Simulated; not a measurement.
**W$_{4}$AuS$_{8}$: single-point calculation (part 1 of 2)**

W$_{4}$AuS$_{8}$ (slab, 13 atoms in the cell), computed with DFT PBE+D3(BJ), scalar-relativistic, plane waves, PAW, PAW set soft_1, spin-polarised.

Figures and captions count atoms from 1; the log counts them from 0 in places.

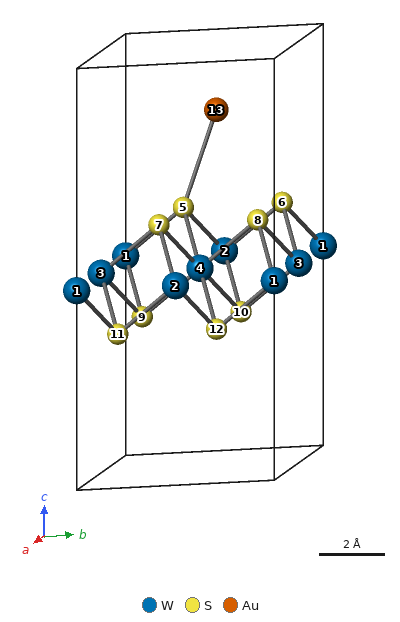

Fig. 1: The input geometry (ball-and-stick view of the cell of the calculation, with the vacuum cut short, seen slightly off an axis; atoms are numbered from 1 in the order of the input). An atom can appear more than once, as a periodic image.

## Input
```yaml
crystal:
  lattice:
    - [6.3373524316, 1.0e-10, 0.0]
    - [-3.1686762158, 5.4883081985, 0.0]
    - [0.0, 0.0, 20.1857338717]
  atoms:
    - { symbol: W, position: [0.0, 0.0, 0.27707028] }
    - { symbol: W, position: [0.0, 0.5, 0.27707028] }
    - { symbol: W, position: [0.5, 0.0, 0.27707028] }
    - { symbol: W, position: [0.5, 0.5, 0.27707028] }
    - { symbol: S, position: [0.1666666667, 0.3333333333, 0.3559808089] }
    - { symbol: S, position: [0.1666666667, 0.8333333333, 0.3559808089] }
    - { symbol: S, position: [0.6666666667, 0.3333333333, 0.3559808089] }
    - { symbol: S, position: [0.6666666667, 0.8333333333, 0.3559808089] }
    - { symbol: S, position: [0.3333333333, 0.1666666667, 0.1981597511] }
    - { symbol: S, position: [0.3333333333, 0.6666666667, 0.1981597511] }
    - { symbol: S, position: [0.8333333333, 0.1666666667, 0.1981597511] }
    - { symbol: S, position: [0.8333333333, 0.6666666667, 0.1981597511] }
    - { symbol: Au, position: [0.1666666667, 0.5, 0.5046006222], spin: 1.0 }
basis:
  ecutwfc: 420
kpoints:
  mp_grid: { grid: [6, 6, 1] }
hamiltonian:
  xc: pbe
  pseudopotentials: { kind: paw, paw: { folder: soft_1 } }
  dispersion: d3bj
scf:
  occupations: { method: gaussian, width: 0.1 }
output:
  forces: true
  eigenvalues: true
  populations: true
  write_density: true
  write_potential: true
  elf: true
  volumetric_format: npy
magnetization:
  spin_polarized: true
efield:
  axis: 3
  dipole_correction: true
  ramp_width: 0.04
```

Command:
```bash
dft run input.yaml --threads 2 --pin off --max-ram 6144MiB --backend cpu --events-out ev --progress --plain --runs-dir out
```

## Log
```
Engine: dft, x86_64-unknown-linux-gnu
Pseudopotentials: kind: paw
Pseudopotential: W, paw, valence charge 14, recommended cutoff 420 eV (normal), [file]
Pseudopotential: S, paw, valence charge 6, recommended cutoff 420 eV (normal), [file]
Pseudopotential: Au, paw, valence charge 19, recommended cutoff 420 eV (normal), [file]
Functional definition: PBE
  parameter kappa = 0.804
  parameter beta = 0.06672455060314922
  exchange = pbe_x(kappa = kappa, mu = beta*pi^2/3)
  correlation = pbe_c(beta = beta)
Crystal: 13 atoms, lattice volume = 702.087 Å³
Basis set: ecut = 420 eV, 13771 PW (Γ), exchange–correlation on 90×90×270 points (8 copies of the dense FFT grid, shifted against one another)
Bands: 75, of which v1, the nominal top of the filled ones, is band 62 counted from 1 (61 counted from 0)
Symmetry: 1 space group operations
k-points: 20 of 36 (time reversal used)
Non-local potential: W, projectors of the file, l = 0: 3, l = 1: 2, l = 2: 2, l = 3: 1
Non-local potential: S, projectors of the file, l = 0: 2, l = 1: 2, l = 2: 1
Non-local potential: Au, projectors of the file, l = 0: 3, l = 1: 2, l = 2: 2, l = 3: 1
PAW form: soft (Blöchl's): semilocal exchange-correlation on the pseudo side does not see the compensation charge
PAW one-centre angular grid: W, 590 points (default); XC on 64 Gauss nodes
PAW one-centre angular grid: S, 110 points (default); XC on 64 Gauss nodes
PAW one-centre angular grid: Au, 590 points (default); XC on 64 Gauss nodes
Initial density: superposition of atomic densities (neutral atoms: chi_scale 0, normalization atom)
Starting moments: Σ|m| = 1 μB on 1 of 13 sites
Initial wavefunctions: pseudopotential atomic-orbital guess
Functional: x = pbe(κ = 0.804, μ = 0.2195149727645171), c = pbe(β = 0.06672455060314922)
SCF iter   1: F=—  HF=-61920.706390 eV  |F-HF|=—  |Δ(HF+E_count)|=         —  Δρ=1.63e-2 (↑1.63e-2 ↓1.50e-2)  dr2=7.09e0  dr2_m=4.89e-1  M=0.290 μB ∫|m|=0.301 μB  β_m=0.30  ethr=3.10e-3  p=0.000 e·Å  D=9.44e-8 V/Å  ΔV_dip=-0.00 eV  dr2_dipole=4.12e-1  V_vac-E_F(+/−)=5.83/5.83 eV  ⟨swp⟩=8.6  Hψ=15486  notcnv=0
efield: sawtooth ramp at fractional position 0.8314 (placed from the atoms, in the widest stretch of the axis that holds none; the zero of the levels goes with the place), width 0.0400; the density the first Hamiltonian is built on has a dipole p = 0.000 e·Å; the dipole correction subtracts the counter field D = 9.44e-8 V/Å, which shifts the + side's vacuum level by -0.00 eV against the − side's; the planar-averaged density in the ramp window peaks in size at 3.6e-7 e/Å³
preconditioner: auto → LDOS  [metal: Δε(μ)=0.026 eV  Ē_g=7.681 eV  σ=0.100 eV  W_gap=0.15  n_scr=96 (ndim 8)  ℏωp=12.8 eV  f_vac=0.604  D(μ)=11.85/eV (n_scr^D=64)]
spin=Collinear: LDOS preconditioning applied to the charge; magnetization (m = ρ↑ − ρ↓) channel mixes plain (no charge-response kernel on spin).
SCF iter   2: F=—  HF=-61919.705877 eV  |F-HF|=—  |Δ(HF+E_count)|=    1.00e0  Δρ=1.14e-2 (↑1.14e-2 ↓1.07e-2)  dr2=3.27e0  dr2_m=2.54e-1  M=0.282 μB ∫|m|=0.298 μB  β_m=0.30  ethr=3.10e-3  p=-0.054 e·Å  D=-1.40e-2 V/Å  ΔV_dip=0.28 eV  dr2_dipole=1.59e-1  V_vac-E_F(+/−)=5.74/5.46 eV  ⟨swp⟩=2.1  Hψ=3798  notcnv=0  defer=233  κ⁻¹=1.0e0(r=1)
SCF iter   3: F=—  HF=-61919.182506 eV  |F-HF|=—  |Δ(HF+E_count)|=   5.23e-1  Δρ=6.10e-3 (↑5.88e-3 ↓6.10e-3)  dr2=8.02e-1  dr2_m=1.35e-1  M=0.239 μB ∫|m|=0.277 μB  β_m=0.30  ethr=2.66e-3  p=-0.133 e·Å  D=-3.42e-2 V/Å  ΔV_dip=0.69 eV  dr2_dipole=4.82e-3  V_vac-E_F(+/−)=5.60/4.91 eV  ⟨swp⟩=2.5  Hψ=4601  notcnv=0  defer=233  κ⁻¹=1.5e-3(r=2)
SCF iter   4: F=—  HF=-61919.630341 eV  |F-HF|=—  |Δ(HF+E_count)|=   4.48e-1  Δρ=6.98e-3 (↑6.98e-3 ↓6.53e-3)  dr2=1.75e0  dr2_m=7.13e-2  M=0.237 μB ∫|m|=0.262 μB  β_m=0.30  ethr=6.52e-4  p=-0.071 e·Å  D=-1.82e-2 V/Å  ΔV_dip=0.37 eV  dr2_dipole=2.26e-2  V_vac-E_F(+/−)=5.65/5.28 eV  ⟨swp⟩=3.0  Hψ=7218  notcnv=0  defer=221  κ⁻¹=3.2e-4(r=3)
SCF iter   5: F=—  HF=-61919.125584 eV  |F-HF|=—  |Δ(HF+E_count)|=   5.05e-1  Δρ=2.67e-3 (↑2.65e-3 ↓2.67e-3)  dr2=4.27e-2  dr2_m=3.78e-2  M=0.210 μB ∫|m|=0.246 μB  β_m=0.30  ethr=6.52e-4  p=-0.125 e·Å  D=-3.21e-2 V/Å  ΔV_dip=0.65 eV  dr2_dipole=4.99e-3  V_vac-E_F(+/−)=5.58/4.94 eV  ⟨swp⟩=3.9  Hψ=6934  notcnv=0  defer=221  κ⁻¹=2.4e-4(r=4)
SCF iter   6: F=—  HF=-61919.121817 eV  |F-HF|=—  |Δ(HF+E_count)|=   3.77e-3  Δρ=1.83e-3 (↑1.76e-3 ↓1.83e-3)  dr2=8.69e-3  dr2_m=1.99e-2  M=0.209 μB ∫|m|=0.244 μB  β_m=0.30  ethr=3.47e-5  p=-0.134 e·Å  D=-3.47e-2 V/Å  ΔV_dip=0.70 eV  dr2_dipole=2.42e-4  V_vac-E_F(+/−)=5.58/4.88 eV  ⟨swp⟩=3.3  Hψ=7326  notcnv=0  defer=218  κ⁻¹=3.1e-5(r=5)
SCF iter   7: F=—  HF=-61919.122514 eV  |F-HF|=—  |Δ(HF+E_count)|=   6.97e-4  Δρ=1.30e-3 (↑1.30e-3 ↓1.29e-3)  dr2=1.60e-3  dr2_m=1.05e-2  M=0.203 μB ∫|m|=0.239 μB  β_m=0.30  ethr=7.07e-6  p=-0.129 e·Å  D=-3.32e-2 V/Å  ΔV_dip=0.67 eV  dr2_dipole=1.28e-6  V_vac-E_F(+/−)=5.59/4.92 eV  ⟨swp⟩=2.8  Hψ=6195  notcnv=0  defer=218  κ⁻¹=8.7e-6(r=6)
SCF iter   8: F=—  HF=-61919.123480 eV  |F-HF|=—  |Δ(HF+E_count)|=   9.66e-4  Δρ=9.35e-4 (↑9.29e-4 ↓9.35e-4)  dr2=1.24e-4  dr2_m=5.57e-3  M=0.198 μB ∫|m|=0.235 μB  β_m=0.30  ethr=1.30e-6  p=-0.130 e·Å  D=-3.34e-2 V/Å  ΔV_dip=0.67 eV  dr2_dipole=6.26e-7  V_vac-E_F(+/−)=5.58/4.91 eV  ⟨swp⟩=2.9  Hψ=6435  notcnv=0  defer=218  κ⁻¹=1.2e-6(r=7)
SCF iter   9: F=—  HF=-61919.124110 eV  |F-HF|=—  |Δ(HF+E_count)|=   6.30e-4  Δρ=6.80e-4 (↑6.77e-4 ↓6.80e-4)  dr2=9.04e-6  dr2_m=2.96e-3  M=0.194 μB ∫|m|=0.232 μB  β_m=1.20  ethr=1.00e-7  p=-0.129 e·Å  D=-3.33e-2 V/Å  ΔV_dip=0.67 eV  dr2_dipole=3.47e-7  V_vac-E_F(+/−)=5.58/4.91 eV  ⟨swp⟩=2.3  Hψ=4613  notcnv=0  defer=218
Mixer restart at iter 9: flushing history
spin-set hold released at iteration 9 (site moments contracting): the magnetisation degrees of freedom join the quasi-Newton model from the next iteration; the mixer history was flushed
SCF iter  10: F=—  HF=-61919.124365 eV  |F-HF|=—  |Δ(HF+E_count)|=   2.55e-4  Δρ=9.04e-5 (↑8.73e-5 ↓9.04e-5)  dr2=2.26e-5  dr2_m=4.98e-5  M=0.174 μB ∫|m|=0.214 μB  β_m=0.30  ethr=7.35e-9  p=-0.129 e·Å  D=-3.32e-2 V/Å  ΔV_dip=0.67 eV  dr2_dipole=5.06e-6  V_vac-E_F(+/−)=5.58/4.91 eV  ⟨swp⟩=4.0  Hψ=8134  notcnv=0  defer=218
density mixer auto → msr1: a metal under ldos (density of states about μ 0.93 of a free-electron gas's, 96 screened modes)
SCF iter  11: F=—  HF=-61919.124583 eV  |F-HF|=—  |Δ(HF+E_count)|=   2.18e-4  Δρ=5.81e-5 (↑5.38e-5 ↓5.81e-5)  dr2=1.45e-5  dr2_m=1.96e-5  M=0.172 μB ∫|m|=0.212 μB  β_m=0.65  ethr=7.35e-9  p=-0.129 e·Å  D=-3.32e-2 V/Å  ΔV_dip=0.67 eV  dr2_dipole=3.28e-6  V_vac-E_F(+/−)=5.58/4.91 eV  ⟨swp⟩=2.3  Hψ=5263  notcnv=0  defer=218
SCF iter  12: F=—  HF=-61919.124811 eV  |F-HF|=—  |Δ(HF+E_count)|=   2.29e-4  Δρ=2.36e-5 (↑1.97e-5 ↓2.36e-5)  dr2=2.22e-6  dr2_m=2.97e-6  M=0.162 μB ∫|m|=0.201 μB  β_m=0.82  ethr=7.35e-9  p=-0.129 e·Å  D=-3.32e-2 V/Å  ΔV_dip=0.67 eV  dr2_dipole=4.16e-7  V_vac-E_F(+/−)=5.58/4.91 eV  ⟨swp⟩=3.0  Hψ=7742  notcnv=0  defer=218
SCF iter  13: F=—  HF=-61919.124824 eV  |F-HF|=—  |Δ(HF+E_count)|=   1.33e-5  Δρ=2.23e-5 (↑1.94e-5 ↓2.23e-5)  dr2=1.44e-6  dr2_m=2.77e-6  M=0.157 μB ∫|m|=0.194 μB  β_m=0.91  ethr=1.81e-9  p=-0.129 e·Å  D=-3.31e-2 V/Å  ΔV_dip=0.67 eV  dr2_dipole=3.76e-7  V_vac-E_F(+/−)=5.58/4.91 eV  ⟨swp⟩=3.0  Hψ=5356  notcnv=0  defer=218
SCF iter  14: F=—  HF=-61919.124855 eV  |F-HF|=—  |Δ(HF+E_count)|=   3.03e-5  Δρ=1.89e-5 (↑1.70e-5 ↓1.89e-5)  dr2=6.71e-7  dr2_m=1.99e-6  M=0.143 μB ∫|m|=0.177 μB  β_m=0.96  ethr=1.17e-9  p=-0.128 e·Å  D=-3.31e-2 V/Å  ΔV_dip=0.67 eV  dr2_dipole=3.91e-8  V_vac-E_F(+/−)=5.58/4.91 eV  ⟨swp⟩=3.8  Hψ=5928  notcnv=0  defer=218
SCF iter  15: F=—  HF=-61919.124886 eV  |F-HF|=—  |Δ(HF+E_count)|=   3.17e-5  Δρ=1.43e-5 (↑1.43e-5 ↓1.33e-5)  dr2=5.27e-7  dr2_m=1.15e-6  M=0.124 μB ∫|m|=0.153 μB  β_m=0.44  ethr=5.45e-10  p=-0.128 e·Å  D=-3.31e-2 V/Å  ΔV_dip=0.67 eV  dr2_dipole=6.87e-8  V_vac-E_F(+/−)=5.58/4.91 eV  ⟨swp⟩=4.0  Hψ=6974  notcnv=0  defer=218
SCF iter  16: F=—  HF=-61919.124908 eV  |F-HF|=—  |Δ(HF+E_count)|=   2.18e-5  Δρ=1.06e-5 (↑1.06e-5 ↓9.17e-6)  dr2=6.66e-7  dr2_m=5.97e-7  M=0.106 μB ∫|m|=0.131 μB  β_m=0.73  ethr=4.29e-10  p=-0.128 e·Å  D=-3.31e-2 V/Å  ΔV_dip=0.67 eV  dr2_dipole=1.14e-7  V_vac-E_F(+/−)=5.58/4.91 eV  ⟨swp⟩=4.0  Hψ=6967  notcnv=0  defer=218
SCF iter  17: F=—  HF=-61919.124925 eV  |F-HF|=—  |Δ(HF+E_count)|=   1.72e-5  Δρ=8.39e-6 (↑8.39e-6 ↓6.22e-6)  dr2=1.44e-6  dr2_m=3.01e-7  M=0.087 μB ∫|m|=0.107 μB  β_m=0.35  ethr=4.29e-10  p=-0.128 e·Å  D=-3.31e-2 V/Å  ΔV_dip=0.67 eV  dr2_dipole=3.55e-7  V_vac-E_F(+/−)=5.58/4.91 eV  ⟨swp⟩=4.0  Hψ=6961  notcnv=0  defer=218
SCF iter  18: F=—  HF=-61919.124935 eV  |F-HF|=—  |Δ(HF+E_count)|=   9.78e-6  Δρ=5.22e-6 (↑5.22e-6 ↓4.99e-6)  dr2=3.41e-8  dr2_m=1.63e-7  M=0.072 μB ∫|m|=0.088 μB  β_m=0.64  ethr=8.13e-11  p=-0.128 e·Å  D=-3.31e-2 V/Å  ΔV_dip=0.67 eV  dr2_dipole=1.71e-9  V_vac-E_F(+/−)=5.58/4.91 eV  ⟨swp⟩=21.1  Hψ=30787  notcnv=0
SCF iter  19: F=—  HF=-61919.124948 eV  |F-HF|=—  |Δ(HF+E_count)|=   1.23e-5  Δρ=4.94e-6 (↑4.94e-6 ↓2.83e-6)  dr2=1.89e-6  dr2_m=5.87e-8  M=0.043 μB ∫|m|=0.052 μB  β_m=0.51  ethr=2.77e-11  p=-0.128 e·Å  D=-3.31e-2 V/Å  ΔV_dip=0.67 eV  dr2_dipole=6.06e-7  V_vac-E_F(+/−)=5.58/4.91 eV  ⟨swp⟩=16.8  Hψ=29201  notcnv=0  recentre
SCF iter  20: F=—  HF=-61919.124947 eV  |F-HF|=—  |Δ(HF+E_count)|=   1.93e-7  Δρ=4.39e-6 (↑4.39e-6 ↓2.50e-6)  dr2=1.17e-6  dr2_m=5.50e-8  M=0.043 μB ∫|m|=0.053 μB  β_m=0.82  ethr=2.77e-11  p=-0.128 e·Å  D=-3.31e-2 V/Å  ΔV_dip=0.67 eV  dr2_dipole=3.71e-7  V_vac-E_F(+/−)=5.58/4.91 eV  ⟨swp⟩=2.4  Hψ=5080  notcnv=0
SCF iter  21: F=—  HF=-61919.124952 eV  |F-HF|=—  |Δ(HF+E_count)|=   5.10e-6  Δρ=2.23e-6 (↑2.23e-6 ↓1.37e-6)  dr2=5.29e-7  dr2_m=7.87e-9  M=0.017 μB ∫|m|=0.020 μB  β_m=0.71  ethr=2.77e-11  p=-0.128 e·Å  D=-3.31e-2 V/Å  ΔV_dip=0.67 eV  dr2_dipole=1.52e-7  V_vac-E_F(+/−)=5.58/4.91 eV  ⟨swp⟩=6.0  Hψ=9930  notcnv=0
SCF iter  22: F=—  HF=-61919.124953 eV  |F-HF|=—  |Δ(HF+E_count)|=   8.24e-7  Δρ=6.68e-7 (↑6.68e-7 ↓5.14e-7)  dr2=2.57e-8  dr2_m=1.30e-9  M=0.002 μB ∫|m|=0.002 μB  β_m=0.74  ethr=2.77e-11  p=-0.128 e·Å  D=-3.31e-2 V/Å  ΔV_dip=0.67 eV  dr2_dipole=8.86e-9  V_vac-E_F(+/−)=5.58/4.91 eV  ⟨swp⟩=11.5  Hψ=27841  notcnv=0
SCF iter  23: F=—  HF=-61919.124953 eV  |F-HF|=—  |Δ(HF+E_count)|=   1.27e-8  Δρ=4.04e-7 (↑4.03e-7 ↓4.04e-7)  dr2=1.32e-8  dr2_m=6.98e-10  M=-0.001 μB ∫|m|=0.001 μB  β_m=0.87  ethr=2.09e-11  p=-0.128 e·Å  D=-3.31e-2 V/Å  ΔV_dip=0.67 eV  dr2_dipole=4.17e-9  V_vac-E_F(+/−)=5.58/4.91 eV  ⟨swp⟩=12.3  Hψ=22389  notcnv=0
SCF iter  24: F=—  HF=-61919.124953 eV  |F-HF|=—  |Δ(HF+E_count)|=   2.26e-9  Δρ=2.15e-7 (↑1.79e-7 ↓2.15e-7)  dr2=2.26e-9  dr2_m=1.66e-10  M=-0.000 μB ∫|m|=0.000 μB  β_m=0.90  ethr=1.07e-11  p=-0.128 e·Å  D=-3.31e-2 V/Å  ΔV_dip=0.67 eV  dr2_dipole=7.74e-10  V_vac-E_F(+/−)=5.58/4.91 eV  ⟨swp⟩=10.1  Hψ=19314  notcnv=0
SCF iter  25: F=-61919.124953 eV  HF=-61919.124953 eV  |F-HF|=3.49e-10  |Δ(HF+E_count)|=  2.18e-11  Δρ=9.89e-8 (↑9.63e-8 ↓9.89e-8)  dr2=3.66e-10  dr2_m=3.83e-11  M=-0.000 μB ∫|m|=0.000 μB  ethr=1.84e-12  p=-0.128 e·Å  D=-3.31e-2 V/Å  ΔV_dip=0.67 eV  dr2_dipole=5.89e-11  V_vac-E_F(+/−)=5.58/4.91 eV  ⟨swp⟩=9.8  Hψ=18273  notcnv=0
SCF 1 converged in 25 iterations: F = -61919.124953 eV  dr2 = 3.66e-10
  greatest PAW one-centre occupation: 1.000 electrons in one spin orbital (limit 2), on the Au atom at site 12 (counted from 0), in its partial waves of l = 0
```

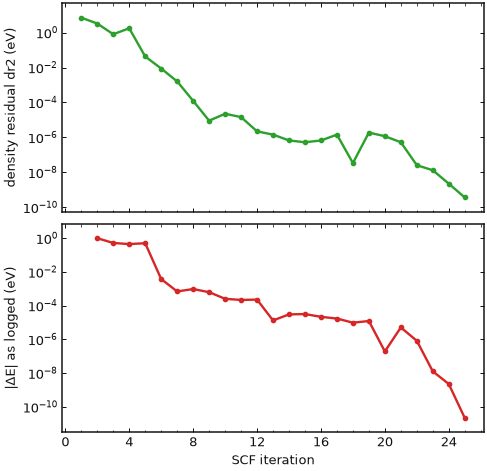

Fig. 2: Convergence of the self-consistent field: density residual dr2 and size of the energy change against the SCF iteration. The residual falls unevenly and jumps up by a factor of two or more 4 times on the way down.

Cost: the PBE+D3(BJ) single point behind this (13 atoms in its input) took 2.7 min on 2 threads of Intel Xeon 6975P-C (Granite Rapids), with a peak memory of 1.9 GiB. The host was shared, and the program was a development build.
